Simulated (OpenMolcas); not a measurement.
# CH3F3Si (methyltrifluorosilane): HF/ANO-S-VDZP (Cholesky decomposition)

Aim: the vertical ionisation energy of CH3F3Si (methyltrifluorosilane) at HF/ANO-S-VDZP (Cholesky decomposition), from 2 runs. 

The results are computed with OpenMolcas 26.06.

## 1. Starting point

The species is CH3F3Si (8 atoms), meant as a singlet with charge 0. SMILES: `C[Si](F)(F)F`. The shape is that of a PBE0-D4/def2-TZVP optimisation.

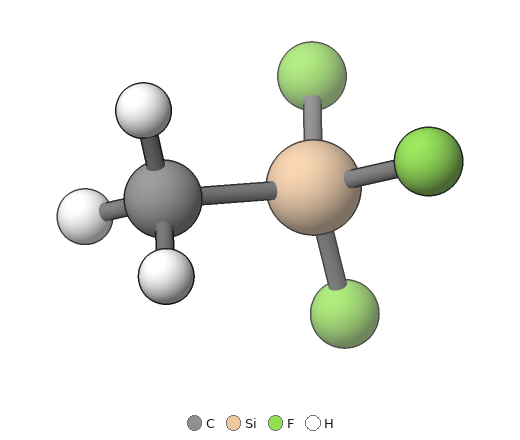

Viewed from a chosen angle; carbon grey, silicon light orange, fluorine green, hydrogen white.

## 2. The energy at HF/ANO-S-VDZP (Cholesky decomposition)

The input, mol.xyz:

```xyz
8

C     -0.805300    -0.182700     0.524000
Si     0.702800     0.141500    -0.456400
F      1.973400    -0.547200     0.179200
F      0.569400    -0.403000    -1.932400
F      1.014000     1.686000    -0.557800
H     -1.002200    -1.255200     0.579500
H     -0.690300     0.199900     1.540100
H     -1.669800     0.303700     0.067900
```

The input, job.input:

```
* CH3F3Si Hartree-Fock
&GATEWAY
Coord=mol.xyz
Basis=ANO-S-VDZP
Group=NoSym
&SEWARD
Low
&SCF
PrOrbitals=1 1
```

On the command line:

```
export MOLCAS_MEM=1860
pymolcas job.input > job.log
```

The program printed, cut to the lines that bear on the results:

```text
--- Start Module: gateway ---
[...]
--- Stop Module: gateway /rc=_RC_ALL_IS_WELL_ ---
--- Start Module: seward ---
[...]
      Basis functions           89
--- Stop Module: seward /rc=_RC_ALL_IS_WELL_ ---
[...]
--- Start Module: scf ---
[...]
       Convergence after  10 Iterations
[...]
::    Total SCF energy                               -627.1503312561
[...]
      Total spin, S                                     0.0000000000
[...]
      Total electronic charge=   50.000000
      Total            charge=   -0.000000
[...]
      Dipole Moment (debye):
      Origin of the operator (angstrom)=    0.7419    0.1499   -0.4818
                   X= -2.4640E+00               Y= -5.2893E-01               Z=  1.6025E+00           Total=  2.9865E+00
      Quadrupole Moment (debye*angstrom):
[...]
--- Stop Module: scf /rc=_RC_ALL_IS_WELL_ ---
[...]
```

It took 6.3 s on 1 thread of Arm Neoverse V2, shared host; peak memory 0.082 GiB.

## 3. The doublet cation, same level

mol.xyz is that of step 2.

The input, job.inp:

```
&GATEWAY
COORD=mol.xyz
BASIS=ANO-S-VDZP
GROUP=NoSym
&SEWARD
LOW
&SCF
UHF
CHARGE=1
SPIN=2
PRORBITALS=1 1
```

On the command line:

```
export MOLCAS_MEM=1860
pymolcas job.inp > job.log
```

The program printed, cut to the lines that bear on the results:

```text
--- Start Module: gateway ---
[...]
--- Stop Module: gateway /rc=_RC_ALL_IS_WELL_ ---
--- Start Module: seward ---
[...]
      Basis functions           89
--- Stop Module: seward /rc=_RC_ALL_IS_WELL_ ---
[...]
--- Start Module: scf ---
[...]
       Convergence after  18 Iterations
[...]
::    Total SCF energy                               -626.6713661970
[...]
      Total spin, S                                     0.5038149946
[...]
      Total electronic charge=   49.000000
      Total            charge=    1.000000
[...]
      Dipole Moment (debye):
      Origin of the operator (angstrom)=    0.7419    0.1499   -0.4818
                   X= -7.2011E+00               Y= -1.5474E+00               Z=  4.6822E+00           Total=  8.7277E+00
      Center of Charge (angstrom)
[...]
--- Stop Module: scf /rc=_RC_ALL_IS_WELL_ ---
[...]
```

Wall time 11 s (1 thread of Arm Neoverse V2, shared host); peak memory 0.082 GiB.

## 4. Summary of results

Level: HF/ANO-S-VDZP (Cholesky decomposition).

| quantity | value |
| --- | --- |
| singlet CH3F3Si: total energy | -627.15033 Eh |
| singlet CH3F3Si: dipole moment | 2.99 D |
| singlet CH3F3Si: HOMO energy | -14.55 eV |
| singlet CH3F3Si: LUMO energy | 2.89 eV |
| singlet CH3F3Si: HOMO–LUMO gap | 17.44 eV |
| doublet cation: total energy | -626.67137 Eh |
| doublet cation: HOMO energy (highest over α and β) | -23.91 eV |
| doublet cation: LUMO energy (lowest over α and β) | -11.60 eV |
| doublet cation: ⟨S²⟩ | 0.758 |
| vertical ionisation energy (to the doublet cation) | 13.033 eV |

**Reading.** The vertical ionisation energy comes to 13.03 eV (301 kcal/mol). The negative HOMO energy of the first species, 14.55 eV, lies 1.52 eV above that difference. Mulliken charges (singlet CH3F3Si) run from -0.49 on F3 to +1.42 on Si2. Mulliken charges (doublet cation) run from -0.38 on F3 to +1.54 on Si2.
